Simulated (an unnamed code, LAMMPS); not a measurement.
# Molecular dynamics of glassy 58SiO2-21B2O3-11Na2O-11K2O (mol %) (65 atoms), part 2 of 3

Aim: follow glassy 58SiO2-21B2O3-11Na2O-11K2O (mol %) (65 atoms) for a short time with forces from DFT, then look at structure and electrons in the last frame.

unnamed code; Kohn-Sham DFT, PBE, PAW (set soft_2), plane waves.

The cell: 11 Si, 8 B, 4 Na, 4 K and 38 O. The quench rate of 20 K/ps is orders of magnitude faster than experiment. The network of bonds at the start is that of the classical potential that made the cell. Sampling is at Γ alone, for a cell whose shortest periodic width is 10 Å.

So far. Step 3 (Single point at the start): The r.m.s. force component of 1.2 eV/Å and the pressure of -2.3 GPa set the starting point.

**4. Dynamics started at 300 K**

Without a thermostat the total energy must stay constant, which tests forces and time step. The time step is 1.0 fs.

File input.yaml:

```yaml
crystal:
  lattice:
    - [9.63941, 0.0, 0.0]
    - [0.0, 9.63941, 0.0]
    - [0.0, 0.0, 9.63941]
  atoms:
    [... the 65 atom lines of step 3 ...]
kpoints:
  mp_grid: { grid: [1, 1, 1] }
hamiltonian:
  xc: pbe
scf:
  occupations: { method: fixed }
output:
  forces: true
  stress: true
md:
  timestep: 1.0
  n_steps: 652
  ensemble: nve
  temperature: 300
  initial_velocities: maxwell_boltzmann
  seed: 8467
```

Run with:

```console
dft run input.yaml --threads 4 --pin off --max-ram 8192MiB --backend cpu --events-out ev --progress --plain --runs-dir out
```

Numbers of over 12 decimals in the logs are rounded to 6 here.

Log:

```text
Warning: md: disabling space-group detection — thermal motion breaks the input geometry's symmetry, so no spatial operation reduces the k-mesh or symmetrises the density; time reversal is kept, so that k and −k are solved as one point where they differ and the mesh holds both, and exact exchange and, on two spinor components, a DFT+U term hold to it where the run has them: [...]
Warning: output.stress: scf.convergence.dr2_threshold = 6.5e-8 eV (the default of an md: trajectory) is looser than the 6.5e-9 eV advised for a printed stress (1e-10 eV for each atom of the cell: 65). What an SCF threshold leaves in a stress goes as its square root, and in the free energy as the threshold itself, and one threshold admits the most on a small cell: [...]
[...]
Crystal: 65 atoms, lattice volume = 895.677 Å³
Basis set: ecut = 420 eV, 17461 PW (Γ), exchange–correlation on 144×144×144 points (8 copies of the dense FFT grid, shifted against one another)
Bands: 249, of which v1, the nominal top of the filled ones, is band 184 counted from 1 (183 counted from 0)
Symmetry: 1 space group operations
k-points: 1
[...]
SCF iter   1: F=—  HF=-41959.078069 eV  |F-HF|=—  |Δ(HF+E_count)|=         —  Δρ=3.09e-3  dr2=1.55e-1  ethr=1.77e-3  ⟨swp⟩=6.0  Hψ=813  notcnv=0  defer=63
[...]
SCF iter  10: F=-41959.050096 eV  HF=-41959.050096 eV  |F-HF|=2.01e-8  |Δ(HF+E_count)|=   8.20e-8  Δρ=2.43e-6  dr2=4.64e-8  ethr=1.77e-11  ⟨swp⟩=5.0  Hψ=753  notcnv=0
SCF 1 converged in 10 iterations: F = -41959.050096 eV  dr2 = 4.64e-8
[...]
md step     0: t =     0.00 fs  T =   300.0 K  F+E_penalty+E_count = -41959.05009634 eV  E_kin = 2.481792 eV  conserved = -41956.56830436 eV  P_inst = -1.9538 GPa  (10 SCF iters)
[... from here on, the SCF cycles and remarks between the steps are left out ...]
md step     1: t =     1.00 fs  T =   309.2 K  F+E_penalty+E_count = -41959.12640735 eV  E_kin = 2.557667 eV  conserved = -41956.56874021 eV  P_inst = -1.9564 GPa  (8 SCF iters)
md step     2: t =     2.00 fs  T =   328.8 K  F+E_penalty+E_count = -41959.28981927 eV  E_kin = 2.719917 eV  conserved = -41956.56990224 eV  P_inst = -1.9667 GPa  (8 SCF iters)
md step     3: t =     3.00 fs  T =   356.6 K  F+E_penalty+E_count = -41959.52194095 eV  E_kin = 2.950331 eV  conserved = -41956.57160987 eV  P_inst = -1.9826 GPa  (8 SCF iters)
md step     4: t =     4.00 fs  T =   389.5 K  F+E_penalty+E_count = -41959.79563039 eV  E_kin = 3.222007 eV  conserved = -41956.57362342 eV  P_inst = -2.0008 GPa  (8 SCF iters)
md step     5: t =     5.00 fs  T =   423.5 K  F+E_penalty+E_count = -41960.07887029 eV  E_kin = 3.503207 eV  conserved = -41956.57566323 eV  P_inst = -2.0182 GPa  (4 SCF iters)
md step     6: t =     6.00 fs  T =   454.7 K  F+E_penalty+E_count = -41960.33928809 eV  E_kin = 3.761859 eV  conserved = -41956.57742929 eV  P_inst = -2.0326 GPa  (4 SCF iters)
md step     7: t =     7.00 fs  T =   479.9 K  F+E_penalty+E_count = -41960.54896994 eV  E_kin = 3.970330 eV  conserved = -41956.57863972 eV  P_inst = -2.0437 GPa  (4 SCF iters)
md step     8: t =     8.00 fs  T =   496.8 K  F+E_penalty+E_count = -41960.68889946 eV  E_kin = 4.109797 eV  conserved = -41956.57910200 eV  P_inst = -2.0536 GPa  (4 SCF iters)
md step     9: t =     9.00 fs  T =   504.4 K  F+E_penalty+E_count = -41960.75188613 eV  E_kin = 4.173087 eV  conserved = -41956.57879926 eV  P_inst = -2.0670 GPa  (4 SCF iters)
md step    10: t =    10.00 fs  T =   503.4 K  F+E_penalty+E_count = -41960.74274967 eV  E_kin = 4.164828 eV  conserved = -41956.57792183 eV  P_inst = -2.0905 GPa  (9 SCF iters)
md step    11: t =    11.00 fs  T =   495.4 K  F+E_penalty+E_count = -41960.67538920 eV  E_kin = 4.098609 eV  conserved = -41956.57678039 eV  P_inst = -2.1309 GPa  (4 SCF iters)
md step    12: t =    12.00 fs  T =   482.6 K  F+E_penalty+E_count = -41960.56804091 eV  E_kin = 3.992405 eV  conserved = -41956.57563591 eV  P_inst = -2.1938 GPa  (3 SCF iters)
md step    13: t =    13.00 fs  T =   467.2 K  F+E_penalty+E_count = -41960.43922841 eV  E_kin = 3.864652 eV  conserved = -41956.57457676 eV  P_inst = -2.2823 GPa  (4 SCF iters)
md step    14: t =    14.00 fs  T =   451.2 K  F+E_penalty+E_count = -41960.30615018 eV  E_kin = 3.732581 eV  conserved = -41956.57356881 eV  P_inst = -2.3967 GPa  (4 SCF iters)
md step    15: t =    15.00 fs  T =   436.6 K  F+E_penalty+E_count = -41960.18484645 eV  E_kin = 3.612224 eV  conserved = -41956.57262262 eV  P_inst = -2.5349 GPa  (4 SCF iters)
md step    16: t =    16.00 fs  T =   425.3 K  F+E_penalty+E_count = -41960.08988347 eV  E_kin = 3.518000 eV  conserved = -41956.57188362 eV  P_inst = -2.6931 GPa  (4 SCF iters)
md step    17: t =    17.00 fs  T =   418.3 K  F+E_penalty+E_count = -41960.03223581 eV  E_kin = 3.460686 eV  conserved = -41956.57154996 eV  P_inst = -2.8658 GPa  (3 SCF iters)
md step    18: t =    18.00 fs  T =   416.4 K  F+E_penalty+E_count = -41960.01649581 eV  E_kin = 3.444789 eV  conserved = -41956.57170723 eV  P_inst = -3.0459 GPa  (4 SCF iters)
md step    19: t =    19.00 fs  T =   419.1 K  F+E_penalty+E_count = -41960.03969481 eV  E_kin = 3.467442 eV  conserved = -41956.57225305 eV  P_inst = -3.2256 GPa  (4 SCF iters)
md step    20: t =    20.00 fs  T =   425.5 K  F+E_penalty+E_count = -41960.09283316 eV  E_kin = 3.519869 eV  conserved = -41956.57296429 eV  P_inst = -3.3965 GPa  (8 SCF iters)
md step    21: t =    21.00 fs  T =   434.0 K  F+E_penalty+E_count = -41960.16422892 eV  E_kin = 3.590609 eV  conserved = -41956.57362011 eV  P_inst = -3.5508 GPa  (4 SCF iters)
md step    22: t =    22.00 fs  T =   443.5 K  F+E_penalty+E_count = -41960.24287306 eV  E_kin = 3.668780 eV  conserved = -41956.57409258 eV  P_inst = -3.6824 GPa  (4 SCF iters)
md step    23: t =    23.00 fs  T =   452.8 K  F+E_penalty+E_count = -41960.32050257 eV  E_kin = 3.746146 eV  conserved = -41956.57435624 eV  P_inst = -3.7868 GPa  (4 SCF iters)
[...]
md step   645: t =   645.00 fs  T =   566.6 K  F+E_penalty+E_count = -41961.26336530 eV  E_kin = 4.687398 eV  conserved = -41956.57596740 eV  P_inst = 0.9215 GPa  (4 SCF iters)
md step   646: t =   646.00 fs  T =   562.7 K  F+E_penalty+E_count = -41961.23009763 eV  E_kin = 4.654911 eV  conserved = -41956.57518694 eV  P_inst = 1.0123 GPa  (4 SCF iters)
md step   647: t =   647.00 fs  T =   557.5 K  F+E_penalty+E_count = -41961.18645436 eV  E_kin = 4.612319 eV  conserved = -41956.57413573 eV  P_inst = 1.0955 GPa  (4 SCF iters)
md step   648: t =   648.00 fs  T =   553.0 K  F+E_penalty+E_count = -41961.14810143 eV  E_kin = 4.574889 eV  conserved = -41956.57321207 eV  P_inst = 1.1660 GPa  (4 SCF iters)
md step   649: t =   649.00 fs  T =   550.7 K  F+E_penalty+E_count = -41961.12891158 eV  E_kin = 4.556142 eV  conserved = -41956.57277007 eV  P_inst = 1.2190 GPa  (3 SCF iters)
md step   650: t =   650.00 fs  T =   551.5 K  F+E_penalty+E_count = -41961.13565745 eV  E_kin = 4.562688 eV  conserved = -41956.57296970 eV  P_inst = 1.2516 GPa  (9 SCF iters)
md step   651: t =   651.00 fs  T =   555.1 K  F+E_penalty+E_count = -41961.16557775 eV  E_kin = 4.591865 eV  conserved = -41956.57371253 eV  P_inst = 1.2637 GPa  (4 SCF iters)
md step   652: t =   652.00 fs  T =   560.0 K  F+E_penalty+E_count = -41961.20778232 eV  E_kin = 4.633077 eV  conserved = -41956.57470521 eV  P_inst = 1.2578 GPa  (8 SCF iters)
SCF converged after 8 iterations
Free energy (F): -41961.207782 eV
[...]
Internal energy: -41961.207782 eV  (E = F + TS)
E sigma→0 (E₀):  -41961.207782 eV
Fermi energy:    2.973867 eV
[...]
--- Forces (eV/Å), atoms counted from 1 ---
  atom   1  Si    -0.71953028    -0.90916647    -0.78241100
  atom   2  Si     0.29294615    -1.49975648     1.19609411
  atom   3  Si     1.90086482     0.15203224    -0.39663353
  atom   4  Si    -0.58941430    -0.06461259    -0.60960543
  atom   5  Si    -2.27818355     1.33669550    -0.83692695
  atom   6  Si     2.16012298     1.92778259     0.37898760
  atom   7  Si     3.72143387     1.95390215    -0.14899085
  atom   8  Si     2.36902614    -1.61756574    -1.36424378
  atom   9  Si    -0.61819536     1.04537543    -0.83348314
  atom  10  Si    -2.65027802     1.17819135    -0.37067134
  atom  11  Si    -2.51703085     0.87526969     0.89187285
  atom  12  B      0.66643069    -1.26899024    -1.56084019
  atom  13  B      1.91478436    -1.45033039     1.22781735
  atom  14  B     -0.98336279    -0.68083026     1.41221115
[...]
atom  64  O      0.28382789    -0.18845786    -0.43299857
  atom  65  O      0.35651237    -0.07971833     0.53816248
  max |Σ_I F_I| component: 9.60e-5 eV/Å
--- Stress (GPa, compression-positive) ---
        1.586608       0.085289       0.240378
        0.085293      -2.508383       1.648727
        0.240379       1.648732       3.011862
  P = ⅓ Tr σ = 0.6967 GPa (6.967 kbar)
--- MD trajectory: 652 steps, t = 0.0 → 652.0 fs ---
  final state: T = 560.0 K   F+E_penalty+E_count = -41961.20778232 eV   E_kin = 4.633077 eV
  conserved energy: peak-to-peak 1.184e-2 eV (1.822e-4 eV/atom) over 652.0 fs
```

Elapsed: 32 min, on 4 threads of Arm Neoverse V2, shared host; peak memory 1.1 GiB; 2 h of CPU time.

The program notes that the SCF threshold is loose for the stress and it switched symmetry off.

Rows from the run:

| time (fs) | T (K) | potential (meV/atom) | conserved (meV/atom) |
| --- | --- | --- | --- |
| 0.0 | 300 | 0.0 | 0.00 |
| 43.0 | 614 | -40.0 | -0.14 |
| 87.0 | 553 | -32.3 | -0.04 |
| 130.0 | 598 | -38.0 | -0.08 |
| 174.0 | 598 | -38.0 | -0.14 |
| 217.0 | 607 | -39.2 | -0.09 |
| 261.0 | 585 | -36.3 | -0.10 |
| 304.0 | 605 | -39.0 | -0.10 |
| 348.0 | 612 | -39.9 | -0.12 |
| 391.0 | 520 | -28.0 | -0.09 |
| 435.0 | 542 | -30.8 | -0.08 |
| 478.0 | 658 | -45.8 | -0.18 |
| 522.0 | 555 | -32.6 | -0.08 |
| 565.0 | 501 | -25.6 | -0.09 |
| 609.0 | 546 | -31.5 | -0.12 |
| 652.0 | 560 | -33.2 | -0.10 |

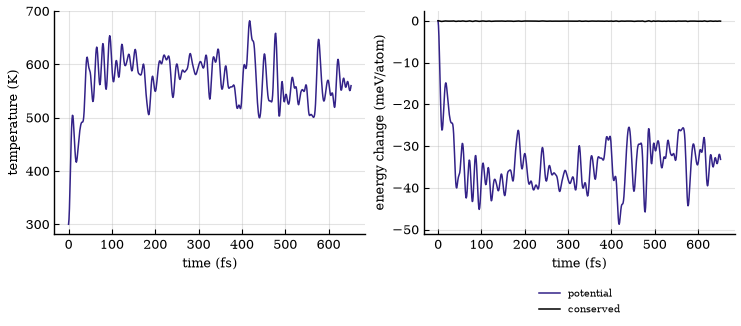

Temperature and energies against time.

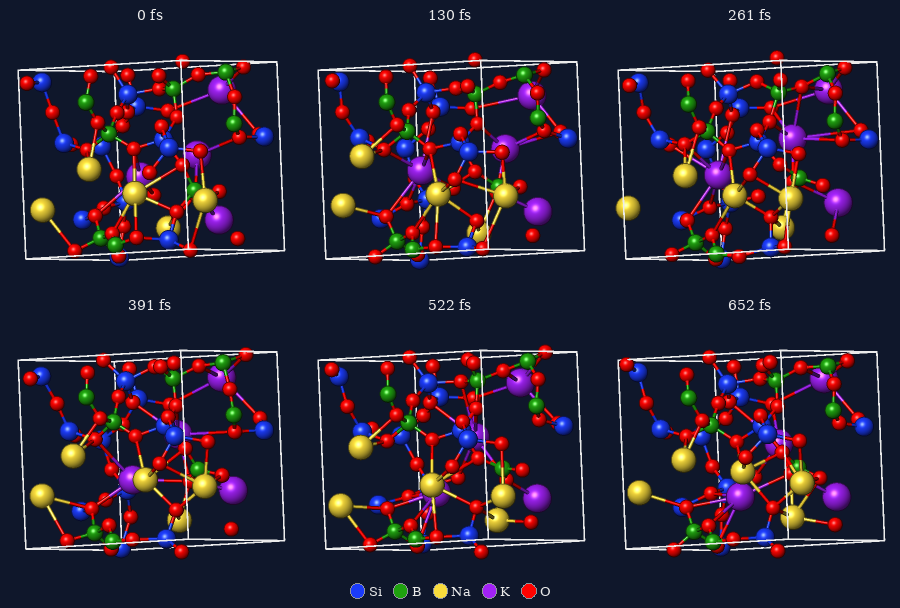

6 frames of the run. Bonds to atoms that aren't drawn are left out.

Mean square displacement from the first frame to the last: Si 0.063 Å², B 0.21 Å², Na 1.4 Å², K 1.3 Å², O 0.18 Å².

Table of mean square displacement by time lag:

```csv
time lag (fs),B (Å²),K (Å²),Na (Å²),O (Å²),Si (Å²)
50,0.0374,0.110,0.265,0.0785,0.0311
100,0.0655,0.363,0.700,0.141,0.0540
150,0.0750,0.632,0.872,0.172,0.0699
200,0.0791,0.858,0.762,0.193,0.0807
250,0.0862,1.09,0.575,0.206,0.0845
300,0.0884,1.32,0.470,0.189,0.0750
```

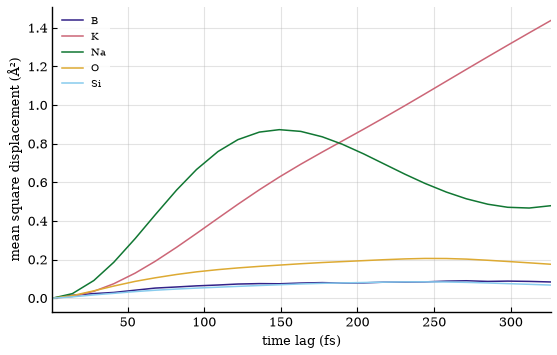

Mean square displacement against time lag.

Over the second half of 652 fs the temperature averages 564 K with swings of 39 K r.m.s. The conserved energy stays within 0.18 meV/atom, peak to peak. From first frame to last Na has the largest mean square displacement, 1.4 Å² at the end; the farthest move is 1.68 Å. The mean temperature of 564 K lies well off the 300 K of the input: without a thermostat, the energy that the start releases heats the cell. The run spans 0.65 ps, too short for its means to be equilibrium values.

**5. Distances and neighbours late in the run**

The g(r) is a mean over the second half; what follows it is taken at the last frame.

Bonds before and after, by the cutoffs listed below:

| pair | bonds before | bonds after | mean before (Å) | mean after (Å) | spread before (Å) | spread after (Å) |
| --- | --- | --- | --- | --- | --- | --- |
| O-Si | 44 | 44 | 1.638 | 1.640 | 0.029 | 0.048 |
| O-B | 29 | 28 | 1.455 | 1.452 | 0.052 | 0.100 |
| O-K | 19 | 23 | 3.139 | 2.956 | 0.126 | 0.226 |

Density 2.32 g/cm³, 13.78 Å³ an atom.

Mean of 14 frames. Pair distribution functions g(r), in bins of 0.2 Å:

| r (Å) | total | O-O | O-Si | O-B | O-K | O-Na | Si-Si |
| --- | --- | --- | --- | --- | --- | --- | --- |
| 1.20 | 0.02 | 0.00 | 0.00 | 0.15 | 0.00 | 0.00 | 0.00 |
| 1.40 | 1.71 | 0.00 | 0.00 | 11.94 | 0.00 | 0.00 | 0.00 |
| 1.60 | 2.89 | 0.00 | 12.11 | 3.46 | 0.00 | 0.00 | 0.00 |
| 1.80 | 0.36 | 0.00 | 1.73 | 0.13 | 0.00 | 0.00 | 0.00 |
| 2.00 | 0.03 | 0.00 | 0.02 | 0.00 | 0.00 | 0.44 | 0.00 |
| 2.20 | 0.29 | 0.32 | 0.00 | 0.00 | 0.00 | 2.54 | 0.00 |
| 2.40 | 0.97 | 2.33 | 0.00 | 0.00 | 0.32 | 1.93 | 0.00 |
| 2.60 | 1.35 | 3.07 | 0.00 | 0.00 | 1.13 | 1.46 | 0.00 |
| 2.80 | 1.21 | 2.00 | 0.01 | 0.18 | 1.69 | 1.02 | 0.42 |
| 3.00 | 0.85 | 0.52 | 0.33 | 0.77 | 1.38 | 0.91 | 3.35 |
| 3.20 | 0.98 | 0.66 | 0.78 | 1.47 | 1.21 | 0.92 | 3.54 |
| 3.40 | 0.94 | 0.73 | 1.19 | 1.19 | 0.99 | 0.77 | 0.11 |
| 3.60 | 1.03 | 0.69 | 1.40 | 1.35 | 0.96 | 0.78 | 0.00 |
| 3.80 | 1.15 | 0.76 | 1.77 | 1.67 | 0.97 | 0.75 | 0.46 |
| 4.00 | 1.21 | 0.67 | 1.88 | 1.73 | 0.97 | 1.21 | 1.29 |
| 4.20 | 1.08 | 0.79 | 1.68 | 1.05 | 1.11 | 0.84 | 0.72 |
| 4.40 | 0.98 | 1.02 | 0.96 | 0.81 | 0.82 | 1.11 | 1.41 |
| 4.60 | 0.99 | 1.34 | 0.59 | 0.69 | 0.85 | 1.07 | 1.27 |

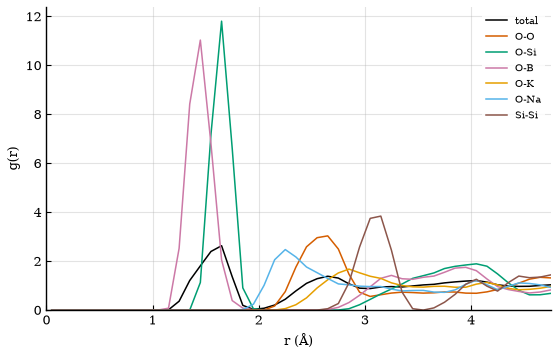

Pair distribution functions, lightly smoothed.

Bonds by pair of elements; cutoffs follow the first minimum of g(r), held within bounds set by covalent radii, and pairs that aren't listed don't count as bonded:

| pair A-B | cutoff (Å) | bonds | mean length (Å) | spread (Å) | shortest (Å) | B about A | A about B |
| --- | --- | --- | --- | --- | --- | --- | --- |
| O-Si | 2.16 | 44 | 1.64 | 0.048 | 1.52 | 1.16 | 4 |
| O-B | 1.83 | 28 | 1.45 | 0.1 | 1.32 | 0.737 | 3.5 |
| O-K | 3.48 | 23 | 2.96 | 0.226 | 2.57 | 0.605 | 5.75 |
| O-Na | 2.77 | 17 | 2.35 | 0.15 | 2.04 | 0.447 | 4.25 |

The cutoff for O-Na falls short of the minimum of g(r), so counts run low and odd coordinations can be artefacts.

How many atoms have how many bonded neighbours:

```
element  mean   2   3   4  5  6  8
      B   3.5   0   4   4  0  0  0
      K  5.75   0   0   1  1  1  1
     Na  4.25   1   0   1  1  1  0
      O  2.95  12  17   8  1  0  0
     Si     4   0   0  11  0  0  0
```

Bond angles (no mean is given where the spread exceeds 20°):

```csv
angle,count,mean (°),spread (°)
O-Si-O,66,109,7.9
O-K-O,59,-,-
O-B-O,36,113,8.1
O-Na-O,32,-,-
K-O-Si,26,109,15.8
```

Oxygen atoms by the number of network formers (Si, P, Ge, B, Al, As, Ga) bound to them:

| network formers bound to O | O atoms | per cent |
| --- | --- | --- |
| 0 | 0 | 0 |
| 1 | 4 | 10.5 |
| 2 | 34 | 89.5 |

Network units: each former by its oxygen neighbours and how many of them bridge to another former:

```csv
former,O neighbours,bridging O,atoms
Si,4,3,3
Si,4,4,8
B,3,2,1
B,3,3,3
B,4,4,4
```

Bond length by coordination (bonds to H left out):

```csv
element,coordination,atoms,mean bond length (Å)
B,3,4,1.38
B,4,4,1.51
K,4,1,2.93
K,5,1,2.94
K,6,1,2.92
K,8,1,3.00
Na,2,1,2.21
Na,4,1,2.3
Na,5,1,2.40
Na,6,1,2.38
O,2,12,1.52
O,3,17,2.02
O,4,8,2.15
O,5,1,2.44
```

Rings of the network by King's shortest-path rule, up to 12 atoms, one path for each pair of neighbours; H, halogens, alkali and alkaline-earth atoms are left out, and the last column divides by all other atoms, bonded or not:

| ring size (atoms) | rings | per network atom |
| --- | --- | --- |
| 8 | 2 | 0.035 |
| 10 | 4 | 0.07 |
| 12 | 15 | 0.263 |

First main peaks of g(r), for some of the pairs, lie near 2.6 Å (O-O), 1.6 Å (O-Si), 1.4 Å (O-B), 2.8 Å (O-K), 2.3 Å (O-Na) and 3.1 Å (Si-Si). The O-Si-O angle averages 109° with a spread of 8°. 90 % of the oxygens bridge two formers (Si and B) and 10 % are non-bridging. The commonest Si unit has 4 oxygens, 4 of them shared with other formers (8 of 11 atoms). Rings of 12 atoms are the most common (71 % of those counted); sizes run from 8 to 12, where the search stops.

(Continued in part 3 of 3.)

[Logs are printed without paths, hosts, clocks, repeated set-up lines and the standing remarks that a program may print on its own settings, such as how far it seeks lower states.]

[Hosts, paths, dates, database ids (printed as entryN), source tags and the programs' standing remarks are cut or masked in the printed files.]
